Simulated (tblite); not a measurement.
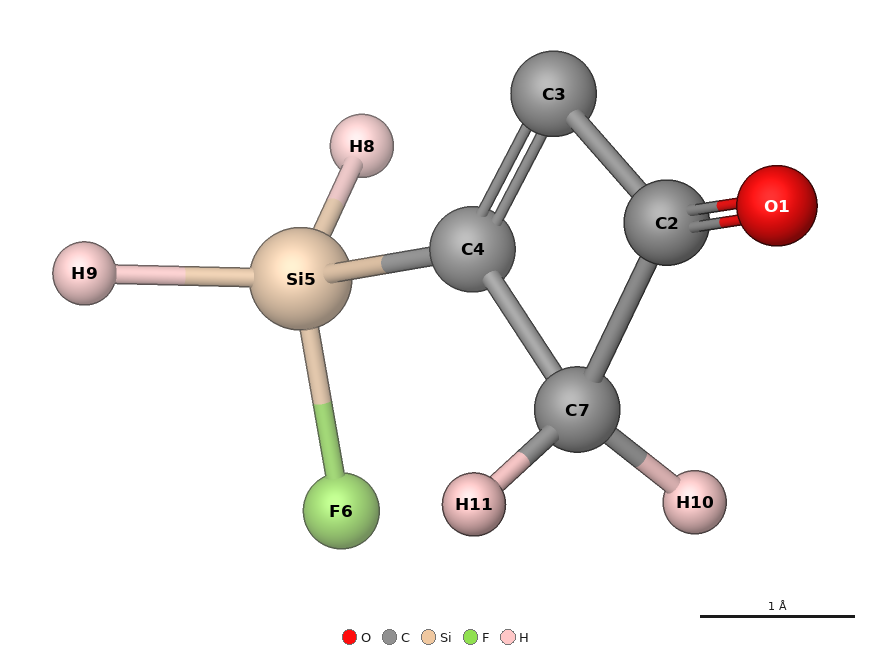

Orthographic view. Atoms fade into the background with distance from the viewer. State: neutral, doublet. Computed geometry: GFN2-xTB optimisation. A GFN2-xTB frequency run at this geometry shows a minimum.

Give the geometry as a Z-matrix, atoms in numerical order, with these reference atoms: 2 to 1; 3 to 2, 1; 4 to 3, 2, 1; 5 to 4, 3, 2; 6 to 5, 4, 3; 7 to 4, 3, 2; 8 to 5, 6, 4; 9 to 5, 8, 6; 10 to 7, 4, 3; 11 to 7, 10, 4.

```
O  
C    1   1.186
C    2   1.466   1   139.9
C    3   1.346   2    96.6   1   179.6
Si   4   1.870   3   137.3   2  -179.8
F    5   1.612   4   104.3   3   161.4
C    4   1.527   3    91.6   2     0.2
H    5   1.452   6   105.9   4   118.5
H    5   1.455   8   116.6   6  -116.6
H    7   1.089   4   115.3   3  -114.1
H    7   1.089  10   111.4   4   134.1
```

The GFN2-xTB harmonic vibrations run behind this (11 atoms in its input) took 0.29 s on one thread of Arm Neoverse V1, with a peak memory of 0.17 GiB. The host was shared with other jobs, which can slow a run.
